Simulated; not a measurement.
Consider C$_{2}$H$_{2}$LiN.

```xyz
6

C    -0.5599   -0.5319   -0.3118
C     0.4002   -0.0450    0.5521
Li   -0.3136    1.6299   -0.0275
N     1.0594    0.7229    1.1586
H    -1.4083   -1.0342    0.1422
H    -0.1985   -0.9921   -1.2260
```

Geometry: PBE0-D4/def2-TZVP.

The calculation used isolated molecule in a Gaussian basis; Kohn-Sham density functional theory, functional PBE0.

Predict the electron density and electron localisation function between the atoms.

C–N (1.18 Å): ρ at the midpoint is about 3.4 e/Å³; the ELF peaks at about 0.85 between the atoms: a multiple bond.
C–C (1.38 Å): ρ at the midpoint is about 2 e/Å³; the ELF peaks at about 0.90 between the atoms (localised, covalent bonding).
C–Li (1.91 Å): ρ is about 0.39 e/Å³ halfway; the ELF peaks at about 0.60 in the valence shell of C, 0.7 Å from its nucleus, and is about 0.40 at the midpoint.
Li–N (2.03 Å): the density is about 0.43 e/Å³ at the midpoint; the ELF peaks at about 0.80 in the valence shell of N, 0.6 Å from its nucleus, and falls to about 0.05 next to Li (an ionic contact with no shared pair).

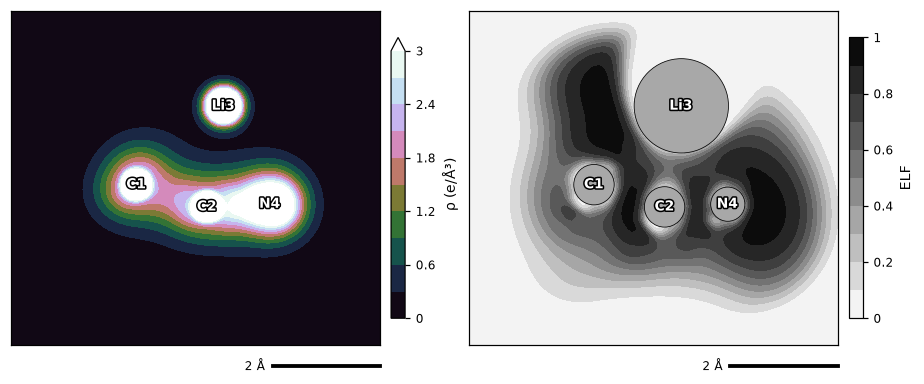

Computed electron density and electron localisation function on the plane of atoms C2, C1 and Li3, in this order. Grey discs cover the atomic cores in the ELF map. 

The run behind this (6 atoms in its input) took 3.9 s (wall time) on 2 threads of Intel Xeon at 2.5 GHz (Skylake/Cascade Lake). The command was `dft run input.yaml --threads 2 --pin off --max-ram 4350MiB --events-out events.jsonl --progress --plain --runs-dir runs`. The host was shared, and the program was a development build.
